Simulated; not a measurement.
# States layer by layer in N/W(110)

The density of states of N/W(110), projected onto the atoms of each layer (PBE, 6 × 6 k-points in the plane). Symbols along the top name the layers, the dashed line is the Fermi level. The brightest or darkest 1 % of values share one colour.

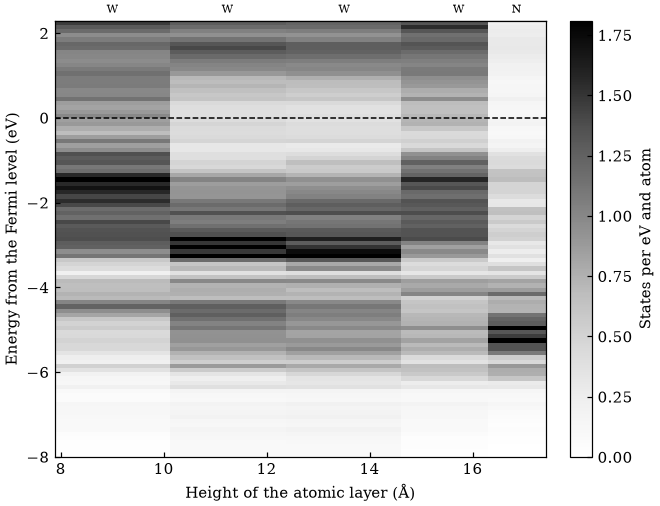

The filled N states in this window gather around −5.1 eV: 42 % of them lie within 0.75 eV of it. Within 1 eV of the Fermi level the W layer at 9.0 Å has the most states, 0.98 per eV and atom, and the N layer at 16.9 Å (one atom a cell, where full layers have four) the fewest, 0.18. There is one N atom to 28.2 Å² of surface. N sits on the upper face alone, in hollows; whether it would rather sit elsewhere isn't told here. The lower face is bare. Only some of the empty bands were computed, so the map stops below the last of them and may lack states near its top. Spin–orbit coupling is left out.

Measured cost: 8 min on 4 threads of Arm Neoverse V1, shared host (relaxation of atoms and DOS, PBE, W16N, 17 atoms, k-mesh 6×6×1, cutoff 420 eV).
